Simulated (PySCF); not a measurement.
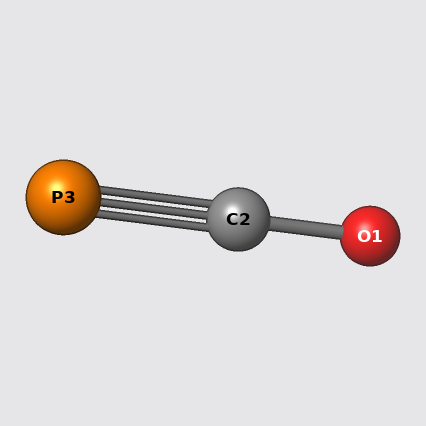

The species has charge −1 and is a spin singlet. The geometry was computed by an optimisation with GFN2-xTB. No frequency run is at hand to confirm it as a minimum. Properties computed with B3LYP/pcJ-1 indirect spin-spin coupling, non-relativistic, gas phase (PySCF 2.14.0). Isotopes: 13C, 17O, 31P.

Give the spin–spin coupling constants of these pairs, with the number of bonds between them: O1/C2, C2/P3, O1/P3.

| pair | bonds apart | J (Hz) |
| --- | --- | --- |
| O1, C2 | 1 | 32.8 |
| C2, P3 | 1 | −39.9 |
| O1, P3 | 2 | −17.5 |

The geometry is semi-empirical. Around P such bond lengths and angles can be off by a tenth of an ångström or more and by several degrees, and values that hang on the shape move with them.

The B3LYP/pcJ-1 indirect spin-spin coupling run behind this (3 atoms in its input) took 3.4 s (wall time) on one thread of Arm Neoverse N1, with a peak memory of 0.31 GiB. The host was shared with other jobs, which can slow a run.
